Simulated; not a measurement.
# Stretching the Ru chain started as a zigzag

Does stretching change the magnetism or the channel count of the Ru chain started as a zigzag?

Program: an electronic-structure code. Level of theory: DFT PBE, plane waves, PAW; relaxation of a chain's period, in the first sound run; inputs show where later runs differ. Results are calculated unless marked as measured.

### Step 1. Set-up

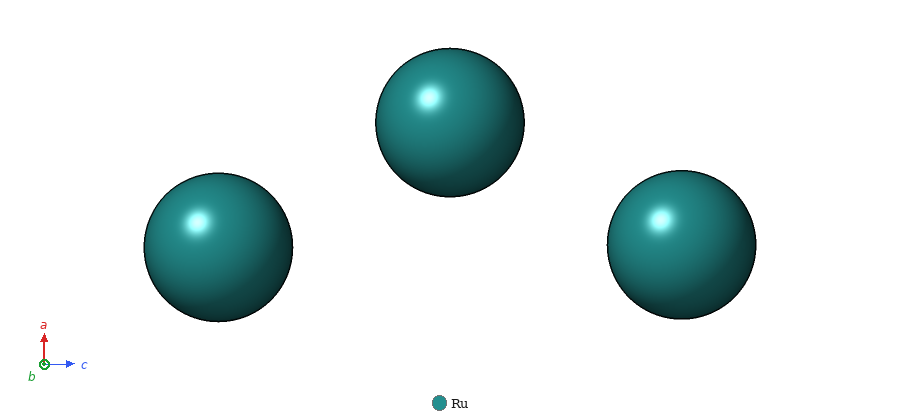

The starting structure, seen from the side, with the c axis across the page (ruthenium teal). Some periodic images of atoms are drawn too.

The cell holds 2 atoms: 2 Ru. Its edges and angles: a = 9.000 Å, b = 7.500 Å, c = 4.899 Å, α = 90.0°, β = 90.0°, γ = 90.0°. Vacuum lies along a and b. The structure's axis is c.

### Step 2. Relaxing the period

Band widths follow the bond lengths, so the chain is relaxed first. The atoms and the third cell vector are free; the box across stays fixed as vacuum. Moments are seeded so that a magnetic state can form if it lies lower. A Fermi-Dirac smearing is set since the result may be a metal. The pressure printed is a third of the stress's trace over the whole box, vacuum included; only the stress along the axis is relaxed.

Input file input.yaml:

```yaml
crystal:
  lattice:
    - [9.0, 0.0, 0.0]
    - [0.0, 7.5, 0.0]
    - [0.0, 0.0, 4.8985932452]
  atoms:
    - { symbol: Ru, position: [0.427649216, 0.5, 0.0], spin: 2.0 }
    - { symbol: Ru, position: [0.572350784, 0.5, 0.5], spin: 2.0 }
magnetization:
  spin_polarized: true
kpoints:
  mp_grid: { grid: [1, 1, 17] }
scf:
  occupations: { method: fermi_dirac, width: 0.05 }
hamiltonian:
  xc: pbe
relax:
  cell: { fix: [a, b, alpha, beta, gamma] }
  max_steps: 60
```

On the command line:

```
$ dft run input.yaml --threads 4 --pin off --max-ram 8192MiB --backend cpu --events-out ev --progress --plain --runs-dir out
```

Numbers of over 12 decimals in the logs are rounded to 6 here.

The program printed:

```text
Engine: dft, aarch64-unknown-linux-gnu
Pseudopotentials: kind: paw
Pseudopotential: Ru, paw, valence charge 16, recommended cutoff 420 eV (normal), Ru.paw
Functional definition: PBE
  parameter kappa = 0.804
  parameter beta = 0.066725
  exchange = pbe_x(kappa = kappa, mu = beta*pi^2/3)
  correlation = pbe_c(beta = beta)
Crystal: 2 atoms, lattice volume = 330.655 Å³
Basis set: ecut = 420 eV, 6439 PW (Γ), exchange–correlation on 128×108×72 points (8 copies of the dense FFT grid, shifted against one another)
Bands: 22, of which v1, the nominal top of the filled ones, is band 16 counted from 1 (15 counted from 0)
Symmetry: 8 space group operations
Space group: Pmma (ITA 51), of the structure as read, at distance tolerance 6.9e-5 Å
Magnetic group: BNS 51.289 (UNI 387), of the structure as read, at distance tolerance 6.9e-5 Å
k-points: 9 of 17
Non-local potential: Ru, projectors of the file, l = 0: 3, l = 1: 2, l = 2: 2, l = 3: 1
PAW form: soft (Blöchl's): semilocal exchange-correlation on the pseudo side does not see the compensation charge
PAW one-centre angular grid: Ru, 590 points (default); XC on 64 Gauss nodes
Initial density: superposition of atomic densities (neutral atoms: chi_scale 0, normalization atom)
Starting moments: Σ|m| = 4 μB on 2 of 2 sites
Initial wavefunctions: pseudopotential atomic-orbital guess
Functional: x = pbe(κ = 0.804, μ = 0.219515), c = pbe(β = 0.066725)
SCF iter   1: F=—  HF=-11747.885094 eV  |F-HF|=—  |Δ(HF+E_count)|=         —  Δρ=1.38e-2 (↑9.54e-3 ↓1.38e-2)  dr2=1.32e0  dr2_m=2.34e-1  M=4.639 μB ∫|m|=4.639 μB  β_m=0.30  ethr=3.10e-3  ⟨swp⟩=6.3  Hψ=1818  notcnv=0
Mixer restart at iter 1: flushing history
preconditioner: auto → LDOS  [metal: Δε(μ)=0.014 eV  Ē_g=2.982 eV  σ=0.050 eV  W_gap=0.07  n_scr=38 (ndim 8)  ℏωp=8.2 eV  f_vac=0.676  D(μ)=10.44/eV (n_scr^D=72)]
spin=Collinear: LDOS preconditioning applied to the charge; magnetization (m = ρ↑ − ρ↓) channel mixes plain (no charge-response kernel on spin).
SCF iter   2: F=—  HF=-11747.673747 eV  |F-HF|=—  |Δ(HF+E_count)|=   2.11e-1  Δρ=1.02e-2 (↑6.98e-3 ↓1.02e-2)  dr2=5.11e-1  dr2_m=1.55e-1  M=4.831 μB ∫|m|=4.831 μB  β_m=0.58  ethr=3.10e-3  ⟨swp⟩=2.1  Hψ=633  notcnv=0
SCF iter   3: F=—  HF=-11747.766095 eV  |F-HF|=—  |Δ(HF+E_count)|=   9.23e-2  Δρ=3.94e-3 (↑3.56e-3 ↓3.94e-3)  dr2=3.50e-2  dr2_m=3.17e-2  M=5.198 μB ∫|m|=5.202 μB  β_m=0.79  ethr=1.60e-3  ⟨swp⟩=2.2  Hψ=639  notcnv=0
SCF iter   4: F=—  HF=-11747.892738 eV  |F-HF|=—  |Δ(HF+E_count)|=         —  Δρ=4.07e-3 (↑4.07e-3 ↓3.41e-3)  dr2=1.22e-2  dr2_m=3.87e-2  M=5.609 μB ∫|m|=5.618 μB  β_m=0.79  ethr=1.09e-4  ⟨swp⟩=2.5  Hψ=819  notcnv=0
SCF iter   5: F=—  HF=-11747.892899 eV  |F-HF|=—  |Δ(HF+E_count)|=   1.61e-4  Δρ=1.02e-3 (↑8.20e-4 ↓1.02e-3)  dr2=1.25e-3  dr2_m=2.13e-3  M=5.651 μB ∫|m|=5.665 μB  β_m=0.87  ethr=3.82e-5  ⟨swp⟩=2.0  Hψ=774  notcnv=0
SCF iter   6: F=—  HF=-11747.894204 eV  |F-HF|=—  |Δ(HF+E_count)|=   1.31e-3  Δρ=3.59e-4 (↑3.59e-4 ↓3.34e-4)  dr2=2.02e-4  dr2_m=2.69e-4  M=5.675 μB ∫|m|=5.689 μB  β_m=0.91  ethr=3.90e-6  ⟨swp⟩=2.5  Hψ=801  notcnv=0
SCF iter   7: F=—  HF=-11747.894466 eV  |F-HF|=—  |Δ(HF+E_count)|=   2.62e-4  Δρ=1.96e-4 (↑5.08e-5 ↓1.96e-4)  dr2=1.41e-4  dr2_m=3.41e-5  M=5.680 μB ∫|m|=5.694 μB  β_m=0.95  ethr=6.31e-7  ⟨swp⟩=2.2  Hψ=738  notcnv=0
SCF iter   8: F=—  HF=-11747.894545 eV  |F-HF|=—  |Δ(HF+E_count)|=   7.95e-5  Δρ=6.93e-5 (↑2.59e-5 ↓6.93e-5)  dr2=3.53e-5  dr2_m=4.45e-6  M=5.683 μB ∫|m|=5.698 μB  β_m=0.98  ethr=4.40e-7  ⟨swp⟩=2.2  Hψ=682  notcnv=0
SCF iter   9: F=—  HF=-11747.894552 eV  |F-HF|=—  |Δ(HF+E_count)|=   6.46e-6  Δρ=3.98e-5 (↑2.62e-5 ↓3.98e-5)  dr2=8.63e-6  dr2_m=1.02e-6  M=5.686 μB ∫|m|=5.700 μB  β_m=0.91  ethr=1.10e-7  ⟨swp⟩=2.0  Hψ=690  notcnv=0
SCF iter  10: F=—  HF=-11747.894553 eV  |F-HF|=—  |Δ(HF+E_count)|=   1.87e-6  Δρ=1.31e-5 (↑7.10e-6 ↓1.31e-5)  dr2=5.01e-7  dr2_m=1.96e-7  M=5.685 μB ∫|m|=5.699 μB  β_m=0.95  ethr=2.70e-8  ⟨swp⟩=2.0  Hψ=680  notcnv=0
SCF iter  11: F=—  HF=-11747.894554 eV  |F-HF|=—  |Δ(HF+E_count)|=   2.71e-7  Δρ=1.05e-5 (↑1.52e-6 ↓1.05e-5)  dr2=1.99e-7  dr2_m=9.05e-8  M=5.686 μB ∫|m|=5.700 μB  β_m=0.98  ethr=1.56e-9  ⟨swp⟩=2.1  Hψ=702  notcnv=0
SCF iter  12: F=—  HF=-11747.894554 eV  |F-HF|=—  |Δ(HF+E_count)|=   2.21e-7  Δρ=6.03e-6 (↑1.04e-6 ↓6.03e-6)  dr2=3.67e-8  dr2_m=2.91e-8  M=5.686 μB ∫|m|=5.700 μB  β_m=0.99  ethr=6.22e-10  ⟨swp⟩=2.0  Hψ=699  notcnv=0
SCF iter  13: F=-11747.894554 eV  HF=-11747.894554 eV  |F-HF|=2.26e-8  |Δ(HF+E_count)|=   1.06e-7  Δρ=3.94e-6 (↑9.74e-7 ↓3.94e-6)  dr2=2.39e-8  dr2_m=1.32e-8  M=5.686 μB ∫|m|=5.700 μB  ethr=1.15e-10  ⟨swp⟩=2.1  Hψ=1452  notcnv=0
SCF 1 converged in 13 iterations: F = -11747.894554 eV  dr2 = 2.39e-8
  greatest PAW one-centre occupation: 1.002 electrons in one spin orbital (limit 2), on the Ru atom at site 1 (counted from 0), in its partial waves of l = 0
relax step   1: F+E_penalty+E_count = -11747.89455404 eV  Δ(F+E_penalty+E_count) = +0.000e0 eV  max|allowed force component| = 1.346e0 eV/Å  Δτ_max = 0.0000 Å  P = -1.925 GPa  Ω = 330.655 Å³  fix = [a, b, alpha, beta, gamma]  reactions: a -0.908, b -0.140 GPa  (13 SCF iters, dr2 threshold 1.00e-7 eV, accepted)
Crystal: 2 atoms, lattice volume = 314.547 Å³
Basis set: ecut = 420 eV, 6133 PW (Γ), exchange–correlation on 128×108×72 points (8 copies of the dense FFT grid, shifted against one another)
Initial density: handed on by an earlier stage of this run
Starting moments: Σ|m| = 4 μB on 2 of 2 sites; this step starts from the density that it was given
Initial wavefunctions: those handed on with the density
iter 1 solved again at ethr=6.97e-4 eV; its pass at ethr=3.10e-3 eV (dr2=2.23e-1 eV) is discarded
SCF iter   1: F=—  HF=-11748.688955 eV  |F-HF|=—  |Δ(HF+E_count)|=         —  Δρ=1.19e-2 (↑1.19e-2 ↓1.06e-2)  dr2=2.25e-1  dr2_m=2.88e-1  M=4.832 μB ∫|m|=4.835 μB  β_m=0.30  ethr=6.97e-4  ⟨swp⟩=1.1  Hψ=2391  notcnv=0
preconditioner: auto → LDOS  [metal: Δε(μ)=0.025 eV  Ē_g=3.472 eV  σ=0.050 eV  W_gap=0.12  n_scr=38 (ndim 8)  ℏωp=8.4 eV  f_vac=0.707  D(μ)=5.33/eV (n_scr^D=34)]
spin=Collinear: LDOS preconditioning applied to the charge; magnetization (m = ρ↑ − ρ↓) channel mixes plain (no charge-response kernel on spin).
SCF iter   2: F=—  HF=-11748.675187 eV  |F-HF|=—  |Δ(HF+E_count)|=   1.38e-2  Δρ=8.05e-3 (↑8.05e-3 ↓7.77e-3)  dr2=8.96e-2  dr2_m=1.46e-1  M=4.836 μB ∫|m|=4.837 μB  β_m=0.62  ethr=6.97e-4  ⟨swp⟩=2.2  Hψ=496  notcnv=0
[...]
relax step   5: F+E_penalty+E_count = -11750.29341519 eV  Δ(F+E_penalty+E_count) = -2.611e-1 eV  max|allowed force component| = 6.404e-1 eV/Å  Δτ_max = 0.1597 Å  P = -1.409 GPa  Ω = 266.051 Å³  energy of the carried Pulay correction = +2.592e-3 eV  fix = [a, b, alpha, beta, gamma]  reactions: a -0.493, b -0.189 GPa  (11 SCF iters, dr2 threshold 2.00e-7 eV, accepted)
relax step   6: F+E_penalty+E_count = -11750.46255504 eV  Δ(F+E_penalty+E_count) = -1.691e-1 eV  max|allowed force component| = 1.385e0 eV/Å  Δτ_max = 0.0090 Å  P = +0.466 GPa  Ω = 249.931 Å³  energy of the carried Pulay correction = +3.329e-3 eV  fix = [a, b, alpha, beta, gamma]  reactions: a +0.942, b -0.198 GPa  (8 SCF iters, dr2 threshold 2.00e-7 eV, accepted)
relax step   7: F+E_penalty+E_count = -11750.53319535 eV  Δ(F+E_penalty+E_count) = -7.064e-2 eV  max|allowed force component| = 4.961e-2 eV/Å  Δτ_max = 0.0888 Å  P = +0.312 GPa  Ω = 237.762 Å³  energy of the carried Pulay correction = +3.913e-3 eV  fix = [a, b, alpha, beta, gamma]  reactions: a -0.123, b -0.202 GPa  (9 SCF iters, dr2 threshold 2.00e-7 eV, accepted)
relax step   8: F+E_penalty+E_count = -11750.55805914 eV  Δ(F+E_penalty+E_count) = -2.486e-2 eV  max|allowed force component| = 3.943e-2 eV/Å  Δτ_max = 0.0266 Å  P = -0.171 GPa  Ω = 245.251 Å³  energy of the carried Pulay correction = +3.551e-3 eV  fix = [a, b, alpha, beta, gamma]  reactions: a -0.107, b -0.200 GPa  (8 SCF iters, dr2 threshold 2.00e-7 eV, accepted)
relax step   9: F+E_penalty+E_count = -11750.55858399 eV  Δ(F+E_penalty+E_count) = -5.248e-4 eV  max|allowed force component| = 1.017e-2 eV/Å  Δτ_max = 0.0015 Å  P = -0.089 GPa  Ω = 244.431 Å³  energy of the carried Pulay correction = +3.590e-3 eV  fix = [a, b, alpha, beta, gamma]  reactions: a -0.066, b -0.200 GPa  (7 SCF iters, dr2 threshold 1.06e-7 eV, accepted)
relax step  10: F+E_penalty+E_count = -11750.55859470 eV  Δ(F+E_penalty+E_count) = -1.071e-5 eV  max|allowed force component| = 1.925e-3 eV/Å  Δτ_max = 0.0006 Å  P = -0.091 GPa  Ω = 244.359 Å³  energy of the carried Pulay correction = +3.593e-3 eV  fix = [a, b, alpha, beta, gamma]  reactions: a -0.073, b -0.200 GPa  (6 SCF iters, dr2 threshold 6.46e-9 eV, accepted)
Basis set: ecut = 420 eV, 4755 PW (Γ), exchange–correlation on 128×108×50 points (8 copies of the dense FFT grid, shifted against one another)
Initial wavefunctions: pseudopotential atomic-orbital guess (no wavefunctions were taken with the density)
iter 1 solved again at ethr=6.92e-7 eV; its pass at ethr=3.10e-3 eV (dr2=2.21e-4 eV) is discarded
SCF iter   1: F=—  HF=-11750.554131 eV  |F-HF|=—  |Δ(HF+E_count)|=         —  Δρ=1.84e-4 (↑1.84e-4 ↓1.69e-4)  dr2=5.99e-5  dr2_m=2.89e-6  M=1.523 μB ∫|m|=1.546 μB  β_m=0.65  ethr=6.92e-7  ⟨swp⟩=3.0  Hψ=2811  notcnv=0
preconditioner: auto → LDOS  [metal: Δε(μ)=0.098 eV  Ē_g=4.370 eV  σ=0.050 eV  W_gap=0.40  n_scr=8 (ndim 8)  ℏωp=9.5 eV  f_vac=0.687  D(μ)=3.17/eV (n_scr^D=10)]
spin=Collinear: LDOS preconditioning applied to the charge; magnetization (m = ρ↑ − ρ↓) channel mixes plain (no charge-response kernel on spin).
SCF iter   2: F=—  HF=-11750.554016 eV  |F-HF|=—  |Δ(HF+E_count)|=   1.15e-4  Δρ=5.59e-5 (↑5.59e-5 ↓5.56e-5)  dr2=9.37e-6  dr2_m=3.78e-7  M=1.520 μB ∫|m|=1.544 μB  β_m=0.50  ethr=1.87e-7  ⟨swp⟩=2.6  Hψ=719  notcnv=0
SCF iter   3: F=—  HF=-11750.554021 eV  |F-HF|=—  |Δ(HF+E_count)|=   4.48e-6  Δρ=2.79e-5 (↑2.51e-5 ↓2.79e-5)  dr2=1.96e-6  dr2_m=2.67e-7  M=1.520 μB ∫|m|=1.543 μB  β_m=0.63  ethr=2.93e-8  ⟨swp⟩=2.5  Hψ=539  notcnv=0
SCF iter   4: F=—  HF=-11750.554022 eV  |F-HF|=—  |Δ(HF+E_count)|=   1.15e-6  Δρ=8.62e-6 (↑8.62e-6 ↓8.37e-6)  dr2=1.40e-7  dr2_m=1.15e-7  M=1.519 μB ∫|m|=1.543 μB  β_m=0.74  ethr=6.14e-9  ⟨swp⟩=2.4  Hψ=562  notcnv=0
SCF iter   5: F=—  HF=-11750.554022 eV  |F-HF|=—  |Δ(HF+E_count)|=   2.26e-7  Δρ=1.77e-6 (↑1.77e-6 ↓1.55e-6)  dr2=2.04e-9  dr2_m=5.49e-9  M=1.519 μB ∫|m|=1.543 μB  β_m=0.81  ethr=4.38e-10  ⟨swp⟩=2.0  Hψ=569  notcnv=0
SCF iter   6: F=—  HF=-11750.554022 eV  |F-HF|=—  |Δ(HF+E_count)|=   3.25e-9  Δρ=6.21e-7 (↑6.21e-7 ↓5.92e-7)  dr2=1.85e-10  dr2_m=7.65e-10  M=1.519 μB ∫|m|=1.543 μB  β_m=0.91  ethr=6.36e-12  ⟨swp⟩=2.1  Hψ=654  notcnv=0
SCF iter   7: F=—  HF=-11750.554022 eV  |F-HF|=—  |Δ(HF+E_count)|=   7.62e-9  Δρ=1.89e-7 (↑1.54e-7 ↓1.89e-7)  dr2=4.47e-11  dr2_m=5.83e-11  M=1.519 μB ∫|m|=1.543 μB  β_m=0.95  ethr=1.00e-12  ⟨swp⟩=2.1  Hψ=708  notcnv=0
SCF iter   8: F=-11750.554022 eV  HF=-11750.554022 eV  |F-HF|=5.46e-12  |Δ(HF+E_count)|=  3.82e-11  Δρ=5.29e-8 (↑5.29e-8 ↓3.97e-8)  dr2=1.18e-11  dr2_m=1.29e-12  M=1.519 μB ∫|m|=1.543 μB  ethr=1.00e-12  ⟨swp⟩=4.8  Hψ=1937  notcnv=0
SCF 11 converged in 8 iterations: F = -11750.554022 eV  dr2 = 1.18e-11
relax step  11: F+E_penalty+E_count = -11750.55402194 eV  Δ(F+E_penalty+E_count) = +4.573e-3 eV  max|allowed force component| = 3.073e-3 eV/Å  Δτ_max = 0.0000 Å  P = -0.093 GPa  Ω = 244.359 Å³  fix = [a, b, alpha, beta, gamma]  reactions: a -0.071, b -0.201 GPa  stress off target by 5.91e-3 GPa on what of the cell is left free  SCF on the basis re-selected at this cell (its energy is not comparable with the rows above)  (8 SCF iters)
basis re-selected at this cell: Δ(F+E_penalty+E_count) = +4.573e-3 eV, ΔP = -0.002 GPa vs the last step (what re-selecting the basis moved, of the pressure what is left beyond the Pulay correction that the steps carried, after the strain that the cell walked since its last selection, with what the two solves' SCF thresholds leave and, on support functions, any second-order correction that the steps lacked; it is no measure of the basis error at this ecutwfc). The dense FFT grid was sized anew with the basis: this SCF ran on 64×54×25 points, the steps before it on 64×54×36, so part of this shift can come from that change (see relax.cell in the input reference). [rest of the remark cut]
SCF converged after 8 iterations
Magnetization: 1.5189 μB (16.7595 up, 15.2405 down)
Absolute magnetization: 1.5426 μB (∫|ρ↑−ρ↓|, with the PAW one-centre terms)
Spin contamination: 0.0044 ħ² per cell (⟨S²⟩ above its minimum at these occupations)
Per-site moments (μB) at R_I (Å): [(0.520287, 0.910607), (0.520287, 0.910607)]
Free energy (F): -11750.554022 eV
Harris-Foulkes:  -11750.554022 eV  (|F-HF|=5.46e-12)
Internal energy: -11750.527780 eV  (E = F + TS)
E sigma→0 (E₀):  -11750.540901 eV
Entropy (-TS):   -0.026242 eV (-13.121 meV/atom)
Fermi energy:    -1.088758 eV
--- Per-component energies (eV) ---
  E_band       = -877.772267
  E_kinetic    = 1028.440383
  E_local      = -10008.019255  (includes V_loc(G=0)·N_el)
  E_nonlocal   = 695.553920
  E_hartree    = 4162.513354
  E_xc         = -374.197565
  E_vxc        = -468.603698  (∫ρ·V_xc dr)
  E_paw        = -6925.627264  (= ΣΔE_a)
  E_vpaw       = -450.170255  (= ΣTr[D̂ρ^β])
  E_aug_tail   = -0.000330  (compensation charges beyond the density's cutoff)
  E_ewald      = -329.191024
  E_smearing   = -0.026242  (= −TS)
  E_closure    = -0.000000  (closes the sum)
  Σ components = -11750.554022   (vs F -11750.554022, Δ=0.00e0)
--- Forces (eV/Å), atoms counted from 1 ---
  atom   1  Ru    -0.00307319    -0.00000000    -0.00000000
  atom   2  Ru     0.00307319     0.00000000     0.00000000
  max |Σ_I F_I| component: 0.00e0 eV/Å
--- Stress (GPa, compression-positive) ---
       -0.071423      -0.000000      -0.000000
       -0.000000      -0.200971      -0.000000
       -0.000000      -0.000000      -0.005915
  P = ⅓ Tr σ = -0.0928 GPa (-0.928 kbar)
--- Relaxed structure (10 steps of the walk, 10 accepted, 1 SCFs on fresh bases) ---
  F+E_penalty+E_count = -11750.55402194 eV   max|allowed force component| = 3.073e-3 eV/Å   (the final SCF, on the basis selected at the relaxed cell)
  cell:  # Å, volume = 244.3595 Å³
    - [9.0, 0, 0]
    - [0, 7.5, 0]
    - [0, 0, 3.620140]
  atoms:
    - { symbol: Ru, position: [0.429796, 0.500000, 0] }
    - { symbol: Ru, position: [0.570204, 0.500000, 0.5] }
```

Run time: 28 s. Hardware: 4 threads of Arm Neoverse V2, shared host; peak memory 0.63 GiB.

Relaxation path:

```
step  energy less that of the first step (eV)  largest force component (eV/Å)  pressure (GPa)  volume (Å³)
   1                                   0.0000                          1.3460           -1.93       330.66
   2                                  -0.8033                          0.4160           -1.61       314.55
   3                                  -1.6048                          0.1620           -2.38       298.37
   4                                  -2.1377                          1.3650           -1.12       282.25
   5                                  -2.3989                          0.6404           -1.41       266.05
   6                                  -2.5680                          1.3845            0.47       249.93
   7                                  -2.6386                          0.0496            0.31       237.76
   8                                  -2.6635                          0.0394           -0.17       245.25
   9                                  -2.6640                          0.0102           -0.09       244.43
  10                                  -2.6640                          0.0019           -0.09       244.36
 11*                                  -2.6595                          0.0031           -0.09       244.36
```

Relaxation steps marked * repeat the geometry before them on a plane-wave basis chosen anew for their cell, so energy and pressure can jump there.

Forces are held to the 8 operations that the run works with; a distortion that breaks them can't arise in this run.

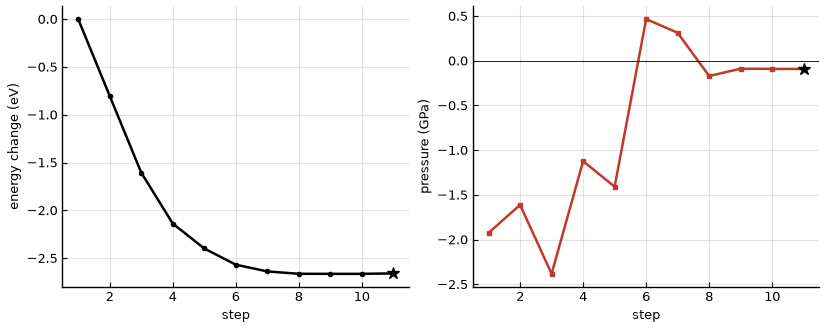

Energy and pressure along the relaxation. Stars mark steps on a basis chosen anew.

```
cell as run  before  after   change
      c (Å)   4.899  3.620  -26.1 %
```

The atoms that moved most (Å, along periodic axes as changes of fractional coordinates times the final cell, across vacuum about the mean position):

```
atom      dx     dy     dz  length
 Ru1   0.019  0.000  0.000   0.019
 Ru2  -0.019  0.000  0.000   0.019
```

The relaxed structure:

```cif
data_structure
_symmetry_space_group_name_H-M 'P 1'
_symmetry_Int_Tables_number 1
_cell_length_a 9.0000
_cell_length_b 7.5000
_cell_length_c 3.6201
_cell_angle_alpha 90.000
_cell_angle_beta 90.000
_cell_angle_gamma 90.000
_cell_volume 244.36
loop_
_atom_site_label
_atom_site_type_symbol
_atom_site_fract_x
_atom_site_fract_y
_atom_site_fract_z
_atom_site_occupancy
Ru1 Ru 0.42980 0.50000 0.00000 1
Ru2 Ru 0.57020 0.50000 0.50000 1
```

Numbers from this step:

```yaml
energy_at_zero_smearing: -11750.5409 eV
total_moment: 1.519 μB
absolute_moment: 1.543 μB
cell_length_along_the_wire: 3.620 Å
```

Site moment by atom:

```
atom  site moment (μB)
 Ru1             0.520
 Ru2             0.520
```

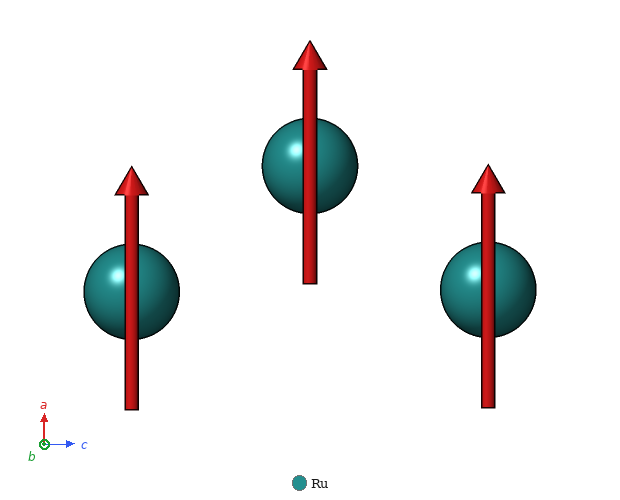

Site moment as arrows, the longest 0.520 μB. Up and down stand for the sign. Arrows give size and sign along the axis of quantisation, drawn up and down the page. Some periodic images of atoms are drawn too.

The cell's length comes to 3.620 Å with an absolute moment of 1.54 μB a cell. That is -26 % against the start, more than a small adjustment.

[end of part 1 of 4]

[Logs are printed without paths, hosts, clocks, repeated set-up lines and the standing remarks that a program may print on its own settings, such as how far it seeks lower states.]

[Hosts, paths, dates, database ids (printed as entryN), source tags and the programs' standing remarks are cut or masked in the printed files.]
